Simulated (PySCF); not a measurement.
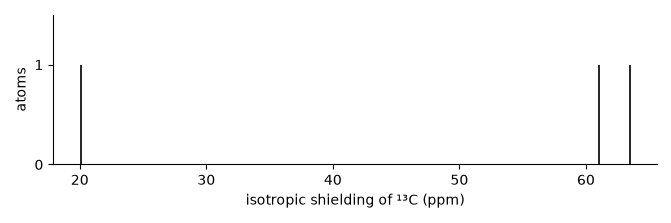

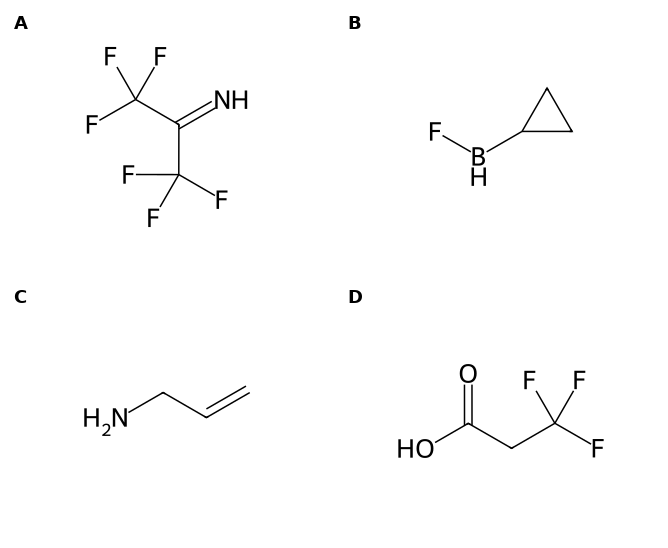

The sticks are computed shieldings of one of the molecules, for one fixed geometry (PBE0-D3(BJ)/def2-SVP) with near-equal lines merged to their mean. Low shielding means a high chemical shift. Method: GIAO PBE0/pcSseg-1 NMR shielding, non-relativistic, gas phase (PySCF 2.14.0).

**Which molecule gives this pattern?**

A, `N=C(C(F)(F)F)C(F)(F)F`. Its 3 C atoms give lines at 20.1, 61.0, 63.4 ppm.

Timing: 4 timed runs behind this (PBE0/pcSseg-1 NMR shielding; inputs of 11 atoms) took 6.3 to 24 s of wall time each, on one thread (processor not recorded).
